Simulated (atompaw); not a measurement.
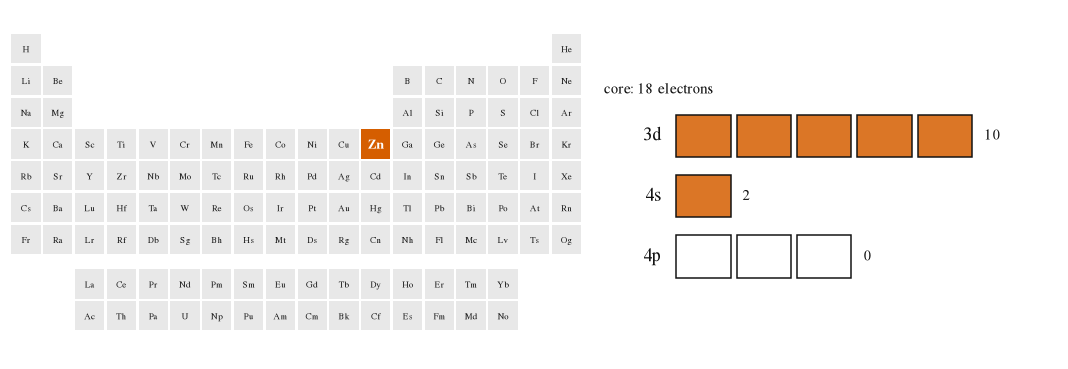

**Figure 1.** Left, the place of zinc in the periodic table; right, the valence shells of the reference configuration: a box for each of the 2l + 1 orbitals, shaded by the share of the shell that is filled, with the electron count at the right.

# Run report: Zn, pseudopotential generation

System: zinc (Zn, Z = 30), core [Ar], reference valence 3d10 4s2 4p0, valence charge 12.
Method: PAW (atompaw) potential, PBE, scalar-relativistic, made with atompaw 4.2.0.5.

### Outcome

- outcome: ended with an error
- hardware: 1 CPU thread, shared host
- wall time: 5.2 s

### What went wrong

The generator stopped with the message “atompaw: The overlap operator has at least one negative eigenvalue!”. In words: the overlap operator built from these waves and projectors is not positive definite.

### Input file
```
Zn 30
GGA-PBE scalarrelativistic loggrid 1500 logderivrange -3 5 201
4 4 3 0 0 0
4 1 0
0 0 0
c
c
c
v
c
c
v
v
2
3.00 2.95 2.55 1.90
y
0.3
n
y
3
n
y
-0.45
n
custom polynom vanderbiltortho besselshape
3 0 troulliermartins
3.00
3.00
3.00
3.00
1.50
1.50
```

The lines that ask for output files, and the closing END, are left off the end of the input.

Launched with:
```bash
atompaw < Zn.input > Zn.log
```

### The program's output
```
 Completed calculations for Zn (AE)

 Exchange-correlation type: GGA, Perdew-Burke-Ernzerhof

 Radial integration grid is logarithmic
 r0 =   2.7940573E-04 h =   8.3821719E-03   n =      1500 rmax =   8.0000000E+01

 Scalar relativistic calculation

 AEatom converged in  35 iterations
   nz     =  30.00
   delta  =       9.607960026744E-17

 All Electron Orbital energies:
  n  l      occupancy      energy
  1  0      2.0000000E+00 -7.0012894E+02
  2  0      2.0000000E+00 -8.5135850E+01
  3  0      2.0000000E+00 -9.4984032E+00
  4  0      2.0000000E+00 -4.3943888E-01
  2  1      6.0000000E+00 -7.3794732E+01
  3  1      6.0000000E+00 -6.1299703E+00
  4  1      0.0000000E+00 -8.1992200E-02
  3  2      1.0000000E+01 -7.4530839E-01

 Total energy
   Total                    :    -3592.03754354119110

 ---
 Completed calculations for Zn (SC)

 Exchange-correlation type: GGA, Perdew-Burke-Ernzerhof

 Radial integration grid is logarithmic
 r0 =   2.7940573E-04 h =   8.3821719E-03   n =      1500 rmax =   8.0000000E+01

 Scalar relativistic calculation

 SCatom converged in   2 iterations
   nz     =  30.00
   delta  =       4.983040389275E-17

 Valence Electron Orbital energies:
  n  l      occupancy      energy
   4  0      2.0000000E+00 -4.3943888E-01
   4  1      0.0000000E+00 -8.1992199E-02
   3  2      1.0000000E+01 -7.4530839E-01

 Total energy
   Total                    :    -3592.03754355156434
   Valence                  :     -243.75144039798155

 PAW parameters:
       lmax =            2
         rc =    3.0177403361801325
        irc =         1109
   rc_shape =    2.9675669524342378
    rc_vloc =    2.5519250114913818
    rc_core =    1.9030057937428373
   Vloc: Norm-conserving Troullier-Martins with l= 3;e=   0.0000E+00
   Projector type: polynomial pseudization + Vanderbilt ortho.
   Bessel compensation charge shape zeroed at   2.9676E+00

 Number of basis functions     6
 No.   n  nodes  l      Energy         Cp coeff         Occ
  1    4    3    0   -0.4394389E+00  0.4925980E+03  0.2000000E+01
  2  999    4    0    0.3000000E+00  0.3090067E+00  0.0000000E+00
  3    4    2    1   -0.8199220E-01  0.5837648E+02  0.0000000E+00
  4  999    3    1    0.3000000E+01  0.2921573E+01  0.0000000E+00
  5    3    0    2   -0.7453084E+00  0.2876854E+03  0.1000000E+02
  6  999    1    2   -0.4500000E+00  0.3170291E+03  0.0000000E+00

 Eigenvalues of overlap operator (in the basis of projectors):
    1       -1.12497549E-03
    2        8.48227132E-01
    3        2.60842111E+00
    4        2.71638534E+01
    5        3.49395811E+02
    6        9.85901571E+02

The overlap operator has at least one negative eigenvalue!
It might be not positive definite...
Program is stopping.
This probably means that your projectors are too similar
or that your PAW basis is incomplete.
Advice: try to change your input parameters (f.i. : reference energies).
```

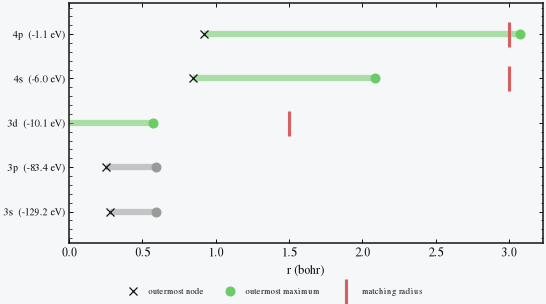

**Figure 2.** Outer shells of the all-electron reference atom: each bar runs from the outermost node (or the nucleus) to the outermost maximum of u(r); the tick is the radius chosen for the pseudo-wave. Shells without a tick have no pseudo-wave of their own. Levels, nodes and maxima are from ld1.x, scalar-relativistic.

- Radii against the shells: 3d: 1.50 bohr, outside the maximum; 4s: 3.00 bohr, outside the maximum; 4p: 3.00 bohr, between node and maximum.
